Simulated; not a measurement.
**Run report: GeSiNH$_{7}$F$_{2}$, molecular dynamics (part 1 of 3)**

GeSiNH$_{7}$F$_{2}$, computed with RKS B3LYP/def2-SVP.

It belongs to a series of runs on one base structure; here: dynamics from the highest image of the converged band. Figures and captions count atoms from 1; the log counts them from 0 in places.

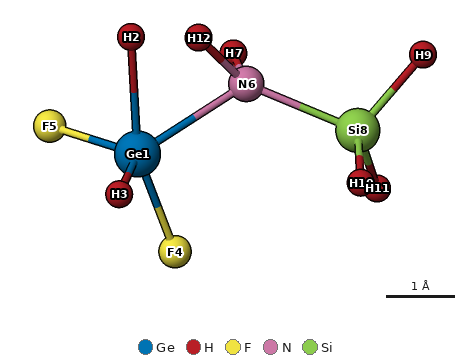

Fig. 1: The structure as given in the input (ball-and-stick view, seen at a tilt; atoms are numbered from 1 in the order of the input). Sticks mark near contacts. Bond lengths as drawn: F–Ge 1.74 to 1.77 Å, Ge–H 1.53 to 1.92 Å, Ge–N 1.98 Å, H–N 1.03 to 1.27 Å, H–Si 1.48 to 1.49 Å and N–Si 1.80 Å.

## Input file
```yaml
crystal:
  periodic: [false, false, false]
  atoms:
    - { symbol: Ge, position_ang: [-0.303702, 0.089232, 0.03727] }
    - { symbol: H, position_ang: [0.000889, -1.375832, 1.232816] }
    - { symbol: H, position_ang: [1.061153, 0.652471, 0.44272] }
    - { symbol: F, position_ang: [-0.981631, 1.516271, -0.761384] }
    - { symbol: F, position_ang: [-0.453481, -1.02541, -1.286137] }
    - { symbol: "N", position_ang: [-1.826569, -0.102464, 1.282307] }
    - { symbol: H, position_ang: [-2.510527, -0.701978, 0.805266] }
    - { symbol: Si, position_ang: [-2.579627, 1.301158, 2.119877] }
    - { symbol: H, position_ang: [-3.350133, 0.787414, 3.285072] }
    - { symbol: H, position_ang: [-1.454798, 2.154993, 2.578918] }
    - { symbol: H, position_ang: [-3.480887, 2.045628, 1.203454] }
    - { symbol: H, position_ang: [-0.927288, -0.941385, 1.617916] }
basis:
  gaussian: { orbitals: def2-SVP }
hamiltonian:
  xc: b3lyp
md:
  timestep: 0.5
  n_steps: 200
  ensemble: nve
  temperature: 100.0
  initial_velocities: maxwell_boltzmann
  seed: 3278
```

Run on 4 threads of Arm Neoverse V2, 24 GiB of memory available, shared host.

Command:
```bash
dft run input.yaml --threads 4 --pin off --max-ram 5120MiB --backend cpu --events-out ev --progress --plain --runs-dir out
```

## What the program printed
```
Engine: dft, aarch64-unknown-linux-gnu
Functional definition: B3LYP
  parameter a0 = 0.2
  parameter ax = 0.72
  parameter ac = 0.81
  exchange = (1 - a0 - ax)*slater_x + ax*b88_x + a0*exact_x
  correlation = (1 - ac)*vwn_rpa_c + ac*lyp_c
1333 factors; integrals over basis functions are off by at most 3.1e-4 eV
mean field evaluation 1: about -71413.1501 eV, gradient 6.7e1 eV
mean field evaluation 2: about -71398.4675 eV, gradient 1.1e2 eV
mean field evaluation 4: about -71420.6734 eV, gradient 3.9e0 eV
mean field evaluation 8: about -71420.7169 eV, gradient 4.4e-2 eV
mean field -71420.71691495 eV, -2624.6629359237 hartree, gradient 5.1e-5 eV, S^2 0.000000; 0 other end points of the search recorded, 0 dependent functions left out
the calculation of the forces begins
reference -71420.71719681 eV, -2624.6629462821 hartree; 39, 39 occupied and 88, 88 virtual orbitals, 1333 factors
md step     0: t =     0.00 fs  T =   100.0 K  F+E_penalty+E_count = -71420.71691495 eV  E_kin = 0.129260 eV  conserved = -71420.58765495 eV  (25 SCF iters)
these checks for a lower state are left out or cut short: starts, cluster_reference, orbital_swaps, neighbouring_geometries, increment
1333 factors; integrals over basis functions are off by at most 3.1e-4 eV
mean field evaluation 16: about -71420.7032 eV, gradient 5.9e-1 eV
mean field -71420.71523688 eV, -2624.6628742559 hartree, gradient 1.2e-5 eV, S^2 0.000000; 0 other end points of the search recorded, 0 dependent functions left out
the calculation of the forces begins
reference -71420.71551859 eV, -2624.6628846086 hartree; 39, 39 occupied and 88, 88 virtual orbitals, 1333 factors
md step     1: t =     0.50 fs  T =    98.7 K  F+E_penalty+E_count = -71420.71523688 eV  E_kin = 0.127604 eV  conserved = -71420.58763325 eV  (25 SCF iters)
[... from here on the SCF iterations and repeated set-up lines of each step are left out, up to the last step ...]
md step     2: t =     1.00 fs  T =    95.0 K  F+E_penalty+E_count = -71420.71035159 eV  E_kin = 0.122775 eV  conserved = -71420.58757708 eV  (24 SCF iters)
md step     3: t =     1.50 fs  T =    89.5 K  F+E_penalty+E_count = -71420.70313179 eV  E_kin = 0.115629 eV  conserved = -71420.58750322 eV  (25 SCF iters)
md step     4: t =     2.00 fs  T =    83.0 K  F+E_penalty+E_count = -71420.69473110 eV  E_kin = 0.107299 eV  conserved = -71420.58743248 eV  (25 SCF iters)
md step     5: t =     2.50 fs  T =    76.5 K  F+E_penalty+E_count = -71420.68625992 eV  E_kin = 0.098878 eV  conserved = -71420.58738241 eV  (24 SCF iters)
md step     6: t =     3.00 fs  T =    70.5 K  F+E_penalty+E_count = -71420.67852117 eV  E_kin = 0.091163 eV  conserved = -71420.58735788 eV  (24 SCF iters)
md step     7: t =     3.50 fs  T =    65.4 K  F+E_penalty+E_count = -71420.67191828 eV  E_kin = 0.084564 eV  conserved = -71420.58735378 eV  (24 SCF iters)
md step     8: t =     4.00 fs  T =    61.3 K  F+E_penalty+E_count = -71420.66653701 eV  E_kin = 0.079179 eV  conserved = -71420.58735769 eV  (25 SCF iters)
md step     9: t =     4.50 fs  T =    58.0 K  F+E_penalty+E_count = -71420.66233232 eV  E_kin = 0.074974 eV  conserved = -71420.58735830 eV  (24 SCF iters)
md step    10: t =     5.00 fs  T =    55.7 K  F+E_penalty+E_count = -71420.65930313 eV  E_kin = 0.071953 eV  conserved = -71420.58735036 eV  (24 SCF iters)
md step    11: t =     5.50 fs  T =    54.3 K  F+E_penalty+E_count = -71420.65757664 eV  E_kin = 0.070242 eV  conserved = -71420.58733451 eV  (25 SCF iters)
md step    12: t =     6.00 fs  T =    54.2 K  F+E_penalty+E_count = -71420.65739342 eV  E_kin = 0.070076 eV  conserved = -71420.58731763 eV  (25 SCF iters)
md step    13: t =     6.50 fs  T =    55.5 K  F+E_penalty+E_count = -71420.65902141 eV  E_kin = 0.071717 eV  conserved = -71420.58730439 eV  (24 SCF iters)
md step    14: t =     7.00 fs  T =    58.3 K  F+E_penalty+E_count = -71420.66267331 eV  E_kin = 0.075376 eV  conserved = -71420.58729743 eV  (24 SCF iters)
md step    15: t =     7.50 fs  T =    62.8 K  F+E_penalty+E_count = -71420.66846410 eV  E_kin = 0.081169 eV  conserved = -71420.58729511 eV  (30 SCF iters)
md step    16: t =     8.00 fs  T =    69.0 K  F+E_penalty+E_count = -71420.67643805 eV  E_kin = 0.089146 eV  conserved = -71420.58729164 eV  (30 SCF iters)
md step    17: t =     8.50 fs  T =    76.9 K  F+E_penalty+E_count = -71420.68666245 eV  E_kin = 0.099383 eV  conserved = -71420.58727906 eV  (30 SCF iters)
md step    18: t =     9.00 fs  T =    86.7 K  F+E_penalty+E_count = -71420.69935949 eV  E_kin = 0.112109 eV  conserved = -71420.58725018 eV  (30 SCF iters)
md step    19: t =     9.50 fs  T =    98.9 K  F+E_penalty+E_count = -71420.71502570 eV  E_kin = 0.127823 eV  conserved = -71420.58720308 eV  (27 SCF iters)
md step    20: t =    10.00 fs  T =   114.0 K  F+E_penalty+E_count = -71420.73446839 eV  E_kin = 0.147321 eV  conserved = -71420.58714753 eV  (30 SCF iters)
md step    21: t =    10.50 fs  T =   132.7 K  F+E_penalty+E_count = -71420.75867913 eV  E_kin = 0.171574 eV  conserved = -71420.58710504 eV  (30 SCF iters)
md step    22: t =    11.00 fs  T =   155.8 K  F+E_penalty+E_count = -71420.78851346 eV  E_kin = 0.201405 eV  conserved = -71420.58710853 eV  (29 SCF iters)
md step    23: t =    11.50 fs  T =   183.4 K  F+E_penalty+E_count = -71420.82421390 eV  E_kin = 0.237026 eV  conserved = -71420.58718832 eV  (30 SCF iters)
md step    24: t =    12.00 fs  T =   214.8 K  F+E_penalty+E_count = -71420.86496535 eV  E_kin = 0.277611 eV  conserved = -71420.58735446 eV  (29 SCF iters)
md step    25: t =    12.50 fs  T =   248.5 K  F+E_penalty+E_count = -71420.90877229 eV  E_kin = 0.321200 eV  conserved = -71420.58757248 eV  (29 SCF iters)
md step    26: t =    13.00 fs  T =   282.5 K  F+E_penalty+E_count = -71420.95297175 eV  E_kin = 0.365213 eV  conserved = -71420.58775918 eV  (29 SCF iters)
md step    27: t =    13.50 fs  T =   315.4 K  F+E_penalty+E_count = -71420.99543376 eV  E_kin = 0.407622 eV  conserved = -71420.58781207 eV  (29 SCF iters)
md step    28: t =    14.00 fs  T =   346.8 K  F+E_penalty+E_count = -71421.03597403 eV  E_kin = 0.448291 eV  conserved = -71420.58768293 eV  (30 SCF iters)
md step    29: t =    14.50 fs  T =   378.7 K  F+E_penalty+E_count = -71421.07691625 eV  E_kin = 0.489461 eV  conserved = -71420.58745480 eV  (30 SCF iters)
md step    30: t =    15.00 fs  T =   413.5 K  F+E_penalty+E_count = -71421.12178923 eV  E_kin = 0.534460 eV  conserved = -71420.58732949 eV  (30 SCF iters)
md step    31: t =    15.50 fs  T =   452.5 K  F+E_penalty+E_count = -71421.17243139 eV  E_kin = 0.584946 eV  conserved = -71420.58748550 eV  (29 SCF iters)
md step    32: t =    16.00 fs  T =   494.1 K  F+E_penalty+E_count = -71421.22653445 eV  E_kin = 0.638617 eV  conserved = -71420.58791722 eV  (30 SCF iters)
md step    33: t =    16.50 fs  T =   533.3 K  F+E_penalty+E_count = -71421.27782900 eV  E_kin = 0.689401 eV  conserved = -71420.58842847 eV  (30 SCF iters)
md step    34: t =    17.00 fs  T =   564.9 K  F+E_penalty+E_count = -71421.31896260 eV  E_kin = 0.730175 eV  conserved = -71420.58878800 eV  (29 SCF iters)
md step    35: t =    17.50 fs  T =   584.9 K  F+E_penalty+E_count = -71421.34489045 eV  E_kin = 0.756009 eV  conserved = -71420.58888138 eV  (29 SCF iters)
md step    36: t =    18.00 fs  T =   592.5 K  F+E_penalty+E_count = -71421.35460883 eV  E_kin = 0.765872 eV  conserved = -71420.58873701 eV  (30 SCF iters)
md step    37: t =    18.50 fs  T =   589.8 K  F+E_penalty+E_count = -71421.35077985 eV  E_kin = 0.762320 eV  conserved = -71420.58845944 eV  (29 SCF iters)
md step    38: t =    19.00 fs  T =   580.3 K  F+E_penalty+E_count = -71421.33818159 eV  E_kin = 0.750031 eV  conserved = -71420.58815027 eV  (26 SCF iters)
md step    39: t =    19.50 fs  T =   568.0 K  F+E_penalty+E_count = -71421.32209577 eV  E_kin = 0.734213 eV  conserved = -71420.58788230 eV  (30 SCF iters)
md step    40: t =    20.00 fs  T =   556.6 K  F+E_penalty+E_count = -71421.30711602 eV  E_kin = 0.719419 eV  conserved = -71420.58769752 eV  (30 SCF iters)
md step    41: t =    20.50 fs  T =   548.3 K  F+E_penalty+E_count = -71421.29639383 eV  E_kin = 0.708768 eV  conserved = -71420.58762601 eV  (29 SCF iters)
md step    42: t =    21.00 fs  T =   544.2 K  F+E_penalty+E_count = -71421.29115234 eV  E_kin = 0.703468 eV  conserved = -71420.58768402 eV  (29 SCF iters)
md step    43: t =    21.50 fs  T =   543.5 K  F+E_penalty+E_count = -71421.29045617 eV  E_kin = 0.702590 eV  conserved = -71420.58786603 eV  (29 SCF iters)
md step    44: t =    22.00 fs  T =   544.1 K  F+E_penalty+E_count = -71421.29138296 eV  E_kin = 0.703258 eV  conserved = -71420.58812459 eV  (30 SCF iters)
md step    45: t =    22.50 fs  T =   542.7 K  F+E_penalty+E_count = -71421.28987118 eV  E_kin = 0.701514 eV  conserved = -71420.58835714 eV  (29 SCF iters)
md step    46: t =    23.00 fs  T =   536.9 K  F+E_penalty+E_count = -71421.28239541 eV  E_kin = 0.693972 eV  conserved = -71420.58842305 eV  (31 SCF iters)
md step    47: t =    23.50 fs  T =   526.0 K  F+E_penalty+E_count = -71421.26813157 eV  E_kin = 0.679918 eV  conserved = -71420.58821368 eV  (30 SCF iters)
md step    48: t =    24.00 fs  T =   512.7 K  F+E_penalty+E_count = -71421.25050016 eV  E_kin = 0.662740 eV  conserved = -71420.58775979 eV  (30 SCF iters)
md step    49: t =    24.50 fs  T =   502.3 K  F+E_penalty+E_count = -71421.23654075 eV  E_kin = 0.649259 eV  conserved = -71420.58728159 eV  (29 SCF iters)
md step    50: t =    25.00 fs  T =   500.1 K  F+E_penalty+E_count = -71421.23350740 eV  E_kin = 0.646431 eV  conserved = -71420.58707689 eV  (30 SCF iters)
md step    51: t =    25.50 fs  T =   508.4 K  F+E_penalty+E_count = -71421.24442679 eV  E_kin = 0.657135 eV  conserved = -71420.58729149 eV  (30 SCF iters)
md step    52: t =    26.00 fs  T =   524.7 K  F+E_penalty+E_count = -71421.26595565 eV  E_kin = 0.678169 eV  conserved = -71420.58778644 eV  (30 SCF iters)
md step    53: t =    26.50 fs  T =   543.2 K  F+E_penalty+E_count = -71421.29035938 eV  E_kin = 0.702091 eV  conserved = -71420.58826796 eV  (31 SCF iters)
md step    54: t =    27.00 fs  T =   558.1 K  F+E_penalty+E_count = -71421.30990247 eV  E_kin = 0.721394 eV  conserved = -71420.58850812 eV  (31 SCF iters)
md step    55: t =    27.50 fs  T =   566.3 K  F+E_penalty+E_count = -71421.32041791 eV  E_kin = 0.731968 eV  conserved = -71420.58845001 eV  (31 SCF iters)
md step    56: t =    28.00 fs  T =   568.0 K  F+E_penalty+E_count = -71421.32232712 eV  E_kin = 0.734147 eV  conserved = -71420.58818024 eV  (27 SCF iters)
md step    57: t =    28.50 fs  T =   566.1 K  F+E_penalty+E_count = -71421.31951322 eV  E_kin = 0.731690 eV  conserved = -71420.58782333 eV  (31 SCF iters)
md step    58: t =    29.00 fs  T =   564.7 K  F+E_penalty+E_count = -71421.31740978 eV  E_kin = 0.729921 eV  conserved = -71420.58748880 eV  (30 SCF iters)
md step    59: t =    29.50 fs  T =   567.8 K  F+E_penalty+E_count = -71421.32123100 eV  E_kin = 0.733978 eV  conserved = -71420.58725260 eV  (31 SCF iters)
md step    60: t =    30.00 fs  T =   578.3 K  F+E_penalty+E_count = -71421.33469417 eV  E_kin = 0.747534 eV  conserved = -71420.58716065 eV  (30 SCF iters)
md step    61: t =    30.50 fs  T =   597.2 K  F+E_penalty+E_count = -71421.35923318 eV  E_kin = 0.772000 eV  conserved = -71420.58723300 eV  (30 SCF iters)
md step    62: t =    31.00 fs  T =   623.7 K  F+E_penalty+E_count = -71421.39365789 eV  E_kin = 0.806196 eV  conserved = -71420.58746160 eV  (29 SCF iters)
md step    63: t =    31.50 fs  T =   654.9 K  F+E_penalty+E_count = -71421.43430073 eV  E_kin = 0.846499 eV  conserved = -71420.58780154 eV  (29 SCF iters)
md step    64: t =    32.00 fs  T =   686.7 K  F+E_penalty+E_count = -71421.47577152 eV  E_kin = 0.887609 eV  conserved = -71420.58816232 eV  (30 SCF iters)
md step    65: t =    32.50 fs  T =   714.8 K  F+E_penalty+E_count = -71421.51240948 eV  E_kin = 0.923993 eV  conserved = -71420.58841668 eV  (29 SCF iters)
md step    66: t =    33.00 fs  T =   736.4 K  F+E_penalty+E_count = -71421.54025571 eV  E_kin = 0.951814 eV  conserved = -71420.58844181 eV  (30 SCF iters)
md step    67: t =    33.50 fs  T =   750.9 K  F+E_penalty+E_count = -71421.55885393 eV  E_kin = 0.970649 eV  conserved = -71420.58820541 eV  (30 SCF iters)
md step    68: t =    34.00 fs  T =   761.1 K  F+E_penalty+E_count = -71421.57164137 eV  E_kin = 0.983804 eV  conserved = -71420.58783705 eV  (29 SCF iters)
md step    69: t =    34.50 fs  T =   770.8 K  F+E_penalty+E_count = -71421.58394740 eV  E_kin = 0.996352 eV  conserved = -71420.58759547 eV  (29 SCF iters)
md step    70: t =    35.00 fs  T =   782.5 K  F+E_penalty+E_count = -71421.59920619 eV  E_kin = 1.011517 eV  conserved = -71420.58768931 eV  (30 SCF iters)
md step    71: t =    35.50 fs  T =   795.2 K  F+E_penalty+E_count = -71421.61597286 eV  E_kin = 1.027879 eV  conserved = -71420.58809426 eV  (29 SCF iters)
md step    72: t =    36.00 fs  T =   804.4 K  F+E_penalty+E_count = -71421.62828035 eV  E_kin = 1.039710 eV  conserved = -71420.58857013 eV  (29 SCF iters)
md step    73: t =    36.50 fs  T =   804.8 K  F+E_penalty+E_count = -71421.62914691 eV  E_kin = 1.040302 eV  conserved = -71420.58884500 eV  (29 SCF iters)
md step    74: t =    37.00 fs  T =   793.6 K  F+E_penalty+E_count = -71421.61457730 eV  E_kin = 1.025787 eV  conserved = -71420.58879022 eV  (30 SCF iters)
md step    75: t =    37.50 fs  T =   771.4 K  F+E_penalty+E_count = -71421.58556664 eV  E_kin = 0.997125 eV  conserved = -71420.58844197 eV  (26 SCF iters)
md step    76: t =    38.00 fs  T =   742.5 K  F+E_penalty+E_count = -71421.54763579 eV  E_kin = 0.959704 eV  conserved = -71420.58793204 eV  (29 SCF iters)
md step    77: t =    38.50 fs  T =   712.8 K  F+E_penalty+E_count = -71421.50884164 eV  E_kin = 0.921427 eV  conserved = -71420.58741440 eV  (30 SCF iters)
md step    78: t =    39.00 fs  T =   688.8 K  F+E_penalty+E_count = -71421.47736529 eV  E_kin = 0.890341 eV  conserved = -71420.58702383 eV  (29 SCF iters)
md step    79: t =    39.50 fs  T =   675.0 K  F+E_penalty+E_count = -71421.45935712 eV  E_kin = 0.872498 eV  conserved = -71420.58685892 eV  (30 SCF iters)
md step    80: t =    40.00 fs  T =   673.4 K  F+E_penalty+E_count = -71421.45737951 eV  E_kin = 0.870413 eV  conserved = -71420.58696621 eV  (30 SCF iters)
md step    81: t =    40.50 fs  T =   682.6 K  F+E_penalty+E_count = -71421.46970056 eV  E_kin = 0.882374 eV  conserved = -71420.58732641 eV  (31 SCF iters)
md step    82: t =    41.00 fs  T =   698.5 K  F+E_penalty+E_count = -71421.49066228 eV  E_kin = 0.902819 eV  conserved = -71420.58784356 eV  (31 SCF iters)
md step    83: t =    41.50 fs  T =   714.8 K  F+E_penalty+E_count = -71421.51226520 eV  E_kin = 0.923917 eV  conserved = -71420.58834844 eV  (30 SCF iters)
md step    84: t =    42.00 fs  T =   725.8 K  F+E_penalty+E_count = -71421.52686500 eV  E_kin = 0.938232 eV  conserved = -71420.58863284 eV  (30 SCF iters)
md step    85: t =    42.50 fs  T =   728.6 K  F+E_penalty+E_count = -71421.53036858 eV  E_kin = 0.941831 eV  conserved = -71420.58853729 eV  (30 SCF iters)
md step    86: t =    43.00 fs  T =   724.5 K  F+E_penalty+E_count = -71421.52454717 eV  E_kin = 0.936464 eV  conserved = -71420.58808271 eV  (30 SCF iters)
md step    87: t =    43.50 fs  T =   718.8 K  F+E_penalty+E_count = -71421.51657804 eV  E_kin = 0.929062 eV  conserved = -71420.58751591 eV  (31 SCF iters)
```

Timing: the B3LYP/def2-SVP dynamics run behind this (12 atoms in its input) needed 7.5 min of wall time on 4 threads of Arm Neoverse V2. The machine was shared with other jobs. The program was a development build.
